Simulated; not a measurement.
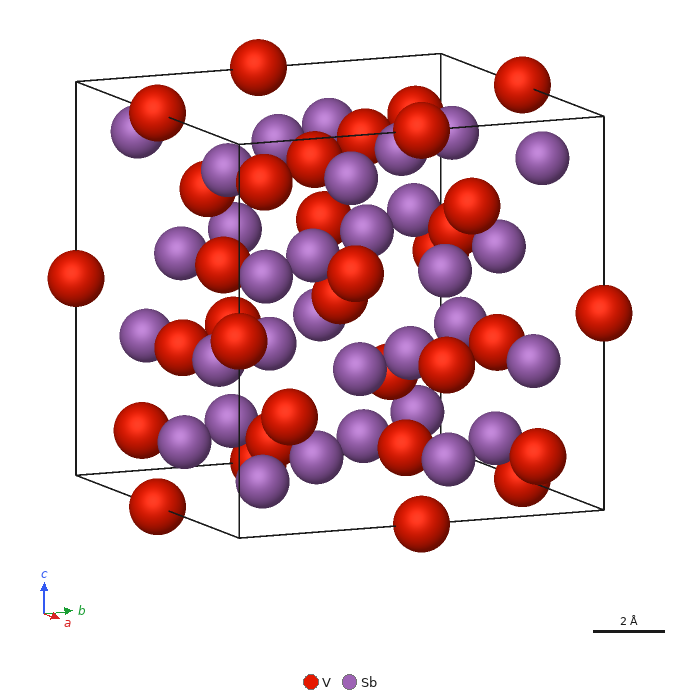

**Figure 1.** The structure (spheres-only view of the cell 4 times as large as that of the calculation, set on its symmetry axes, seen at an oblique angle). An atom can appear more than once, as a periodic image.

Band-structure calculation, with input and output: V3Sb4 (part 1 of 2)

- system: V3Sb4 (Fd-3m, 14 atoms in the cell)
- method: DFT PBE, scalar-relativistic, plane waves, PAW, spin-polarised

The structure was made by a generator, so it may or may not be a known phase. Figures and captions count atoms from 1; the log counts them from 0 in places.

Input file
```yaml
crystal:
  lattice:
    - [0.0, 5.6877720612, 5.6877720612]
    - [5.6877720612, 0.0, 5.6877720612]
    - [5.6877720612, 5.6877720612, 0.0]
  atoms:
    - { symbol: V, position: [0.5, 0.5, 0.5], spin: 2.12 }
    - { symbol: V, position: [0.75, 0.75, 0.75], spin: 2.12 }
    - { symbol: V, position: [0.125, 0.125, 0.125], spin: 1.46 }
    - { symbol: V, position: [0.625, 0.125, 0.125], spin: 1.46 }
    - { symbol: V, position: [0.125, 0.125, 0.625], spin: 1.46 }
    - { symbol: V, position: [0.125, 0.625, 0.125], spin: 1.46 }
    - { symbol: Sb, position: [0.8833413243, 0.8833413243, 0.8833413243] }
    - { symbol: Sb, position: [0.9000239729, 0.3666586757, 0.3666586757] }
    - { symbol: Sb, position: [0.8833413243, 0.8833413243, 0.3499760271] }
    - { symbol: Sb, position: [0.3666586757, 0.9000239729, 0.3666586757] }
    - { symbol: Sb, position: [0.3499760271, 0.8833413243, 0.8833413243] }
    - { symbol: Sb, position: [0.3666586757, 0.3666586757, 0.3666586757] }
    - { symbol: Sb, position: [0.8833413243, 0.3499760271, 0.8833413243] }
    - { symbol: Sb, position: [0.3666586757, 0.3666586757, 0.9000239729] }
basis:
  ecutwfc: 420
kpoints:
  mp_grid: { grid: [6, 6, 6] }
  band_path:
    path:
      - [[0.0, 0.0, 0.0], [0.5, 0.0, 0.5], [0.625, 0.25, 0.625]]
      - [[0.375, 0.375, 0.75], [0.0, 0.0, 0.0], [0.5, 0.5, 0.5], [0.5, 0.25, 0.75], [0.5, 0.0, 0.5]]
    npoints: 10
hamiltonian:
  xc: pbe
scf:
  occupations: { method: gaussian, width: 0.1 }
  n_extra_bands: 35
output:
  forces: true
  stress: true
  eigenvalues: true
  populations: true
  dos: { projected: true, de: 0.02, nscf_kmesh: { grid: [8, 8, 8] } }
  bader: false
  write_density: true
  write_potential: true
  elf: true
  volumetric_format: npy
magnetization:
  spin_polarized: true
checkpoint:
  read: start.run
  write: ck
  compress: false
  write_wavefunctions: false
  write_every: 100000
```

Run as:
```bash
dft run input.yaml --threads 1 --pin off --max-ram 2560MiB --backend cpu --events-out ev --progress --plain --runs-dir out
```

The program's output
```
Warning: checkpoint.read: spin seed differs: saved ee64caab1beb…, current 4b79f19d5c5a…; the loaded state replaces the seed-built initial guess (but the starting_ns of a DFT+U solve that opens without the state's occupation matrices), so the run may converge into the producing seed's basin, or, where the symmetry group that follows from this deck's starting moments and starting_ns does not hold the saved magnetisation, lose that magnetisation at its first build. Where atoms have moved since the state was saved, this difference can also decide whether moments are moved with them. A self-consistent run of this deck without the state starts from its starting moments and, under a DFT+U term, its starting_ns
scf.n_extra_bands = 35 over 99 filled bands (N_el = 198.0): the run solves 134 bands
Engine: dft, x86_64-unknown-linux-gnu
Pseudopotentials: kind: paw
Pseudopotential: V, paw, valence charge 13, recommended cutoff 420 eV (normal), V.paw
Pseudopotential: Sb, paw, valence charge 15, recommended cutoff 420 eV (normal), Sb.paw
Functional definition: PBE
  parameter kappa = 0.804
  parameter beta = 0.06672455060314922
  exchange = pbe_x(kappa = kappa, mu = beta*pi^2/3)
  correlation = pbe_c(beta = beta)
Crystal: 14 atoms, lattice volume = 368.007 Å³
Basis set: ecut = 420 eV, 7239 PW (Γ), exchange–correlation on 108×108×108 points (8 copies of the dense FFT grid, shifted against one another)
Bands: 134, of which v1, the nominal top of the filled ones, is band 99 counted from 1 (98 counted from 0)
Symmetry: 48 space group operations
Space group: Fd-3m (ITA 227), of the structure as read, at distance tolerance 7.2e-5 Å
Magnetic group: BNS 227.128 (UNI 1630), of the structure as read, at distance tolerance 7.2e-5 Å
k-points: 16 of 216
Non-local potential: V, projectors of the file, l = 0: 3, l = 1: 2, l = 2: 3, l = 3: 1
Non-local potential: Sb, projectors of the file, l = 0: 2, l = 1: 2, l = 2: 2, l = 3: 2
PAW form: soft (Blöchl's): semilocal exchange-correlation on the pseudo side does not see the compensation charge
PAW one-centre angular grid: V, 590 points (default); XC on 64 Gauss nodes
PAW one-centre angular grid: Sb, 590 points (default); XC on 64 Gauss nodes
Initial density: read from a saved state, or passed on in memory by an earlier SCF of this step, an earlier step, the calling program or the single point that the run made first
Starting moments: Σ|m| = 10.08 μB on 6 of 14 sites; this step starts from the density that it was given
Initial wavefunctions: pseudopotential atomic-orbital guess
Functional: x = pbe(κ = 0.804, μ = 0.2195149727645171), c = pbe(β = 0.06672455060314922)
iter 1 solved again at ethr=1.19e-7 eV; its pass at ethr=3.10e-3 eV (dr2=2.36e-4 eV) is discarded
SCF iter   1: F=—  HF=-69344.364500 eV  |F-HF|=—  |Δ(HF+E_count)|=         —  Δρ=2.86e-7 (↑2.86e-7 ↓2.63e-7)  dr2=7.54e-10  dr2_m=2.53e-11  M=9.058 μB ∫|m|=11.850 μB  β_m=0.30  ethr=1.19e-7  ⟨swp⟩=3.5  Hψ=26636  notcnv=0
eigensolver tolerance schedule: the retry pair's looser diagonalisation over-reported the residual by 313034.61 of it (diagonalisation noise at an unbounded share of the residual, at the tolerance the schedule requests for it); recorded, not acted on — ethr = c·dr2/N_el stays at c = 1.0e-1
preconditioner: auto → Kerker (q_TF=auto, 2.461 Å⁻¹)  [metal: Δε(μ)=0.002 eV  Ē_g=6.186 eV  σ=0.100 eV  W_gap=0.01  n_scr=88 (ndim 8)  ℏωp=16.2 eV  f_vac=0.024  D(μ)=20.46/eV (n_scr^D=180)]
spin=Collinear: Kerker preconditioning applied to the charge; magnetization (m = ρ↑ − ρ↓) channel mixes plain (no charge-response kernel on spin).
SCF iter   2: F=—  HF=-69344.364458 eV  |F-HF|=—  |Δ(HF+E_count)|=   4.14e-5  Δρ=2.47e-7 (↑2.47e-7 ↓8.12e-8)  dr2=5.41e-10  dr2_m=3.09e-11  M=9.058 μB ∫|m|=11.850 μB  β_m=0.25  ethr=1.00e-12  ⟨swp⟩=13.7  Hψ=28124  notcnv=0
SCF iter   3: F=-69344.364458 eV  HF=-69344.364458 eV  |F-HF|=1.31e-10  |Δ(HF+E_count)|=    0.00e0  Δρ=1.07e-7 (↑1.07e-7 ↓5.59e-8)  dr2=1.62e-10  dr2_m=5.25e-12  M=9.058 μB ∫|m|=11.850 μB  ethr=1.00e-12  ⟨swp⟩=4.0  Hψ=15951  notcnv=0
SCF 1 converged in 3 iterations: F = -69344.364458 eV  dr2 = 1.62e-10
  greatest PAW one-centre occupation: 0.999 electrons in one spin orbital (limit 2), on the V atom at site 1 (counted from 0), in its partial waves of l = 0
NSCF: frozen V_eff on 62 k-points
NSCF: frozen V_eff on 29 k-points
SCF converged after 3 iterations
Magnetization: 9.0575 μB (103.5288 up, 94.4712 down)
Absolute magnetization: 11.8773 μB (∫|ρ↑−ρ↓|, with the PAW one-centre terms)
Spin contamination: 0.8024 ħ² per cell (⟨S²⟩ above its minimum at these occupations)
Per-site moments (μB) at R_I (Å): [(1.9288427381425857, 1.083731067654494), (1.9288427381425866, 1.083731067654494), (1.326934024313466, 1.1353122800765638), (1.3269340243134664, 1.1353122800765638), (1.3269340243134673, 1.1353122800765638), (1.3269340243134664, 1.1353122800765638), (-0.09311673457753813, 1.0837310676544945), (-0.09311673457753761, 1.083731067654494), (-0.09311673457753859, 1.083731067654494), (-0.09311673457753747, 1.083731067654494), (-0.09311673457753852, 1.083731067654494), (-0.09311673457753769, 1.083731067654494), (-0.09311673457753783, 1.083731067654494), (-0.09311673457753736, 1.083731067654494)]
Free energy (F): -69344.364458 eV
Harris-Foulkes:  -69344.364458 eV  (|F-HF|=1.31e-10)
Internal energy: -69344.262151 eV  (E = F + TS)
E sigma→0 (E₀):  -69344.313305 eV
Entropy (-TS):   -0.102307 eV (-7.308 meV/atom)
Fermi energy:    9.377289 eV
--- Per-component energies (eV) ---
  E_band       = -2778.490599
  E_kinetic    = 3660.927965
  E_local      = -21855.463378  (includes V_loc(G=0)·N_el)
  E_nonlocal   = 2654.481437
  E_hartree    = 9842.594785
  E_xc         = -1877.877840
  E_vxc        = -1745.860361  (∫ρ·V_xc dr)
  E_paw        = -43301.430368  (= ΣΔE_a)
  E_vpaw       = -5177.766614  (= ΣTr[D̂ρ^β])
  E_aug_tail   = 0.001586  (compensation charges beyond the density's cutoff)
  E_ewald      = -18467.496338
  E_smearing   = -0.102307  (= −TS)
  E_closure    = -0.000000  (closes the sum)
  Σ components = -69344.364458   (vs F -69344.364458, Δ=0.00e0)
--- Forces (eV/Å), atoms counted from 1 ---
  atom   1  V      0.00000000    -0.00000000     0.00000000
  atom   2  V      0.00000000    -0.00000000    -0.00000000
  atom   3  V      0.00000000    -0.00000000    -0.00000000
  atom   4  V      0.00000000     0.00000000    -0.00000000
  atom   5  V      0.00000000    -0.00000000    -0.00000000
  atom   6  V      0.00000000    -0.00000000    -0.00000000
  atom   7  Sb     0.00022897     0.00022897     0.00022897
  atom   8  Sb    -0.00022897     0.00022897     0.00022897
  atom   9  Sb    -0.00022897    -0.00022897     0.00022897
  atom  10  Sb     0.00022897    -0.00022897     0.00022897
  atom  11  Sb     0.00022897    -0.00022897    -0.00022897
  atom  12  Sb    -0.00022897    -0.00022897    -0.00022897
  atom  13  Sb    -0.00022897     0.00022897    -0.00022897
  atom  14  Sb     0.00022897     0.00022897    -0.00022897
  max |Σ_I F_I| component: 7.73e-17 eV/Å
--- Stress (GPa, compression-positive) ---
       -0.000806      -0.000000      -0.000000
       -0.000000      -0.000806      -0.000000
       -0.000000      -0.000000      -0.000806
  P = ⅓ Tr σ = -0.0008 GPa (-0.008 kbar)
--- Band table (eV; the first three rows and the last of 32) ---
  k-point 0 ↑: bands = ["-55.4271", "-55.4266", "-55.4266", "-55.4266", "-55.3883", "-55.3882", "-29.2988", "-29.2920", "-29.2920", "-29.2920", "-29.2869", "-29.2869", "-29.2851", "-29.2851", "-29.2851", "-29.2838", "-29.2838", "-29.2838", "-29.2778", "-29.2778", "-29.2778", "-29.2776", "-29.2776", "-29.2776", "-18.9159", "-18.9159", "-18.9159", "-18.9159", "-18.9159", "-18.9113", "-18.9113", "-18.9113", "-18.9076", "-18.9076", "-18.9076", "-18.9062", "-18.9062", "-18.9062", "-18.9028", "-18.9028", "-18.8877", "-18.8869", "-18.8869", "-18.8824", "-18.8824", "-18.8824", "-18.8819", "-18.8819", "-18.8801", "-18.8793", "-18.8793", "-18.8793", "-18.8688", "-18.8688", "-18.8688", "-18.8676", "-18.8676", "-18.8676", "-18.8674", "-18.8674", "-18.8674", "-18.8655", "-18.8655", "-18.8655", "-1.1703", "0.5053", "0.7954", "0.7954", "0.7954", "1.0198", "1.0198", "1.0198", "4.5102", "5.0903", "5.0903", "5.0903", "5.3984", "5.8906", "5.8906", "7.4645", "7.4645", "7.5004", "7.5004", "7.5004", "7.8969", "7.8969", "7.8969", "7.9769", "7.9769", "7.9769", "8.4387", "8.4387", "8.5848", "8.8628", "8.8628", "8.8628", "9.0178", "9.0178", "9.1414", "9.1414", "9.1414", "9.2181", "9.2181", "9.3258", "9.3258", "9.3258", "9.4829", "9.4829", "9.4829", "9.5130", "9.5130", "9.5130", "9.5968", "9.5968", "9.5968", "12.1510", "12.1510", "12.1510", "12.8808", "12.8808", "12.8808", "13.0205", "13.0205", "13.0205", "13.4608", "13.4608", "13.7877", "13.7877", "13.7877", "14.0374", "14.6023", "14.6023", "14.6023", "14.7038"]
```

Cost: the run behind this (14 atoms in its input, 3 SCF iterations) needed 3.3 min (wall time) on one thread of Intel Xeon 6975P-C (Granite Rapids), with a peak memory of 1.7 GiB. The host was shared, so the time is rough. The program was a development build.
